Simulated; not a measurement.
# Vibrational modes of LaSb

LaSb (space group P6₃/mmc, No. 194), with a = 4.581 Å and c = 8.030 Å. Drawn is one of the zone-centre modes. The arrows give direction and relative size of each atom's displacement. Modes computed with r²SCAN by linear response (a plane-wave cutoff of 500 eV and 10 × 10 × 6 k-points), at the computed lattice constants.

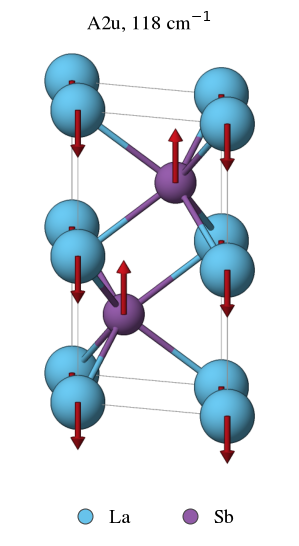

The A2u mode at 118 cm⁻¹: Sb has 53 % of the kinetic energy.

The structure was drawn up for calculations; no measured crystal of this kind stands behind it.

The run (DFPT phonons, r2SCAN, LaSb, 4 atoms, k-mesh 10×10×6, cutoff 500 eV) took 8.6 min on 4 threads of Arm Neoverse V2, shared host.
